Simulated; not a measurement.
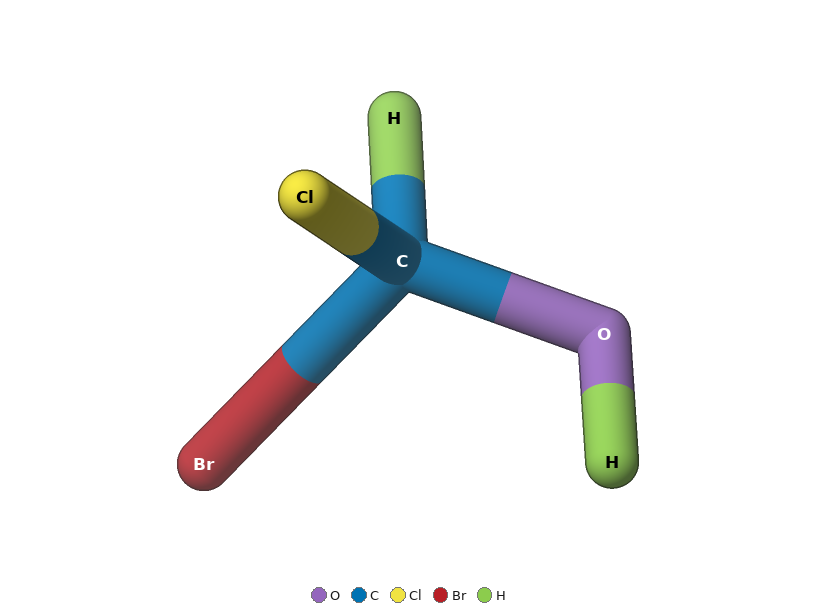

The structure as it stands in the input.

Input:

```yaml
crystal:
  periodic: [false, false, false]
  atoms:
    - {symbol: O, position_ang: [0.586119, 0.968760, 0.270811]}
    - {symbol: C, position_ang: [-0.157823, -0.154779, 0.235525]}
    - {symbol: Cl, position_ang: [0.815151, -1.620726, -0.043151]}
    - {symbol: Br, position_ang: [-1.578179, -0.066833, -1.123914]}
    - {symbol: H, position_ang: [1.044042, 1.082341, -0.571149]}
    - {symbol: H, position_ang: [-0.667210, -0.272762, 1.185777]}
basis:
  gaussian: {orbitals: "6-31G*"}
magnetization: {spin_polarized: true, initial_magnetization: 0}
hamiltonian: {xc: {name: PBE}, dispersion: d4}
md: {timestep: 2 fs, n_steps: 50, ensemble: nvt_langevin, temperature: 700, initial_velocities: maxwell_boltzmann, friction: 0.01, seed: 990}
```

It was started with:

```sh
dft run in.yaml --threads 2 --pin off --events-out ev --progress --plain --max-ram 4352MiB
```

Output (its end):

```
mean field -85657.25304019 eV, -3147.8459886555 hartree, gradient 7.7e-6 eV, S^2 0.000000; 1 other end points of the search recorded, 0 dependent functions left out
the calculation of the forces begins
reference -85657.25306453 eV, -3147.8459895501 hartree; 34, 34 occupied and 54, 54 virtual orbitals, 971 factors
md step    50: t =   100.00 fs  T =   290.4 K  F+E_penalty+E_count = -85657.39365210 eV  E_kin = 0.225255 eV  (28 SCF iters, 5 dispersion substeps)
Total energy: -85657.39367645 eV, -3147.8511569426 hartree
Atom 0 at     0.283967     1.012593     0.614375 Å, force    -0.495206    -0.018525    -0.099528 eV/Å
Atom 1 at    -0.360074    -0.201978     0.316262 Å, force     1.462530     2.190835     0.238345 eV/Å
Atom 2 at     0.810181    -1.513746     0.252729 Å, force     0.078936    -0.710058    -0.079741 eV/Å
Atom 3 at    -1.517464    -0.038873    -1.235014 Å, force    -0.290471    -0.157057    -0.823773 eV/Å
Atom 4 at     1.222799     0.945352     0.413332 Å, force     0.778537    -0.004655    -0.537743 eV/Å
Atom 5 at    -1.003298    -0.219715     1.141680 Å, force    -1.534326    -1.300540     1.302439 eV/Å
Dipole moment:     0.245449    -0.007936     0.190192 e Å
```

The run converged.

The run behind this (6 atoms in its input) needed 1.8 min (wall time) on 2 threads of Arm Neoverse V2. The host was shared, and the program was a development build.
